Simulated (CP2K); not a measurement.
# 55SiO₂–35ZnO–10Al₂O₃ (mol %) glass: a cell of the computed structure

A 55SiO₂–35ZnO–10Al₂O₃ (mol %) glass at 3.16 g/cm³. The cell comes from a melt at 4000 K, run with the pair potential of Pedone and co-workers (2006) and cooled to 300 K at 60 K/ps. After that cell and atoms were relaxed with PBE in CP2K, which took the density from 3.24 to 3.16 g/cm³. The frame is the periodic cell; solids at its faces reach over the edge.

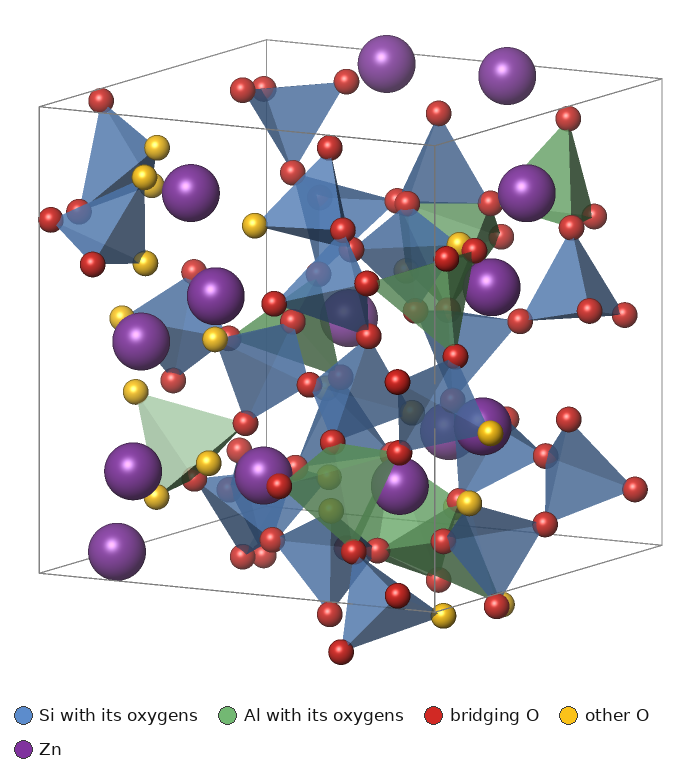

Each solid has a Si or Al atom inside and that atom's oxygens at its corners. 49 of the 70 oxygens (red) bridge: they belong to two or more such atoms. The other 21 (yellow) don't. Of the 57 pairs of neighbouring polyhedra, 55 share a corner and 2 an edge. From a yellow oxygen the nearest Zn is 1.9 Å away on average, from a red one 3.2 Å: Zn sits where the network is cut.

The run (CP2K, relaxation, PBE, Al4Zn7Si11O35, 114 atoms, k-mesh 1×1×1, basis DZVP-MOLOPT-SR-GTH) took 51 min on 4 MPI ranks of Arm Neoverse V1, shared host.
